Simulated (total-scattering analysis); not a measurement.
# Liquid V₃₈Fe₆₂: where atoms sit, and which

Liquid V₃₈Fe₆₂ at 2070 K, in a periodic box of 600 atoms; classical molecular dynamics, Finnis-Sinclair V-Fe potential (Mendelev, file VFe_mm.eam.fs of the LAMMPS distribution). The density is 6.85 g/cm³. All curves are averages over 8.0 ps. How it was made: 600 atoms placed at random at 6.39 g/cm³, melted at 2950 K for 8 ps, cooled at 100 K/ps. Whether it lies above its melting point isn't tested.

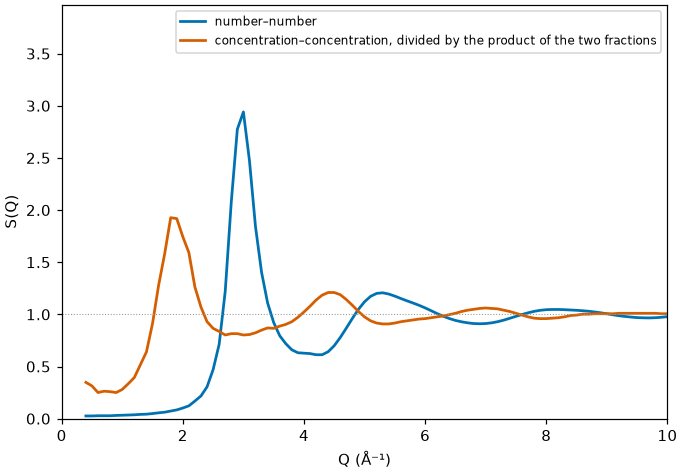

The number–number function only asks where atoms sit, not which kind they are. It is highest at 2.98 Å⁻¹. The concentration function asks how V and Fe are spread over those places. Its peak of 2.0 at 1.85 Å⁻¹ means that they alternate, in waves of 2π/1.85 = 3.4 Å (like atoms, both kinds taken together, are mostly 2.6 Å apart). In a random mix it would be 1 at every Q. Counted within 3.5 Å, 68 % of the neighbours of V are Fe, which makes up 62 % of all atoms, and 44 % of those of Fe are V (38 % of all atoms): unlike neighbours are preferred.

Values given without a source come from calculations.

Cost of the run (LAMMPS, dynamics of 31356 steps in all, V19Fe31, 600 atoms): 27 s of wall time on 1 thread of AMD EPYC 9R14 (Zen 4), shared host.
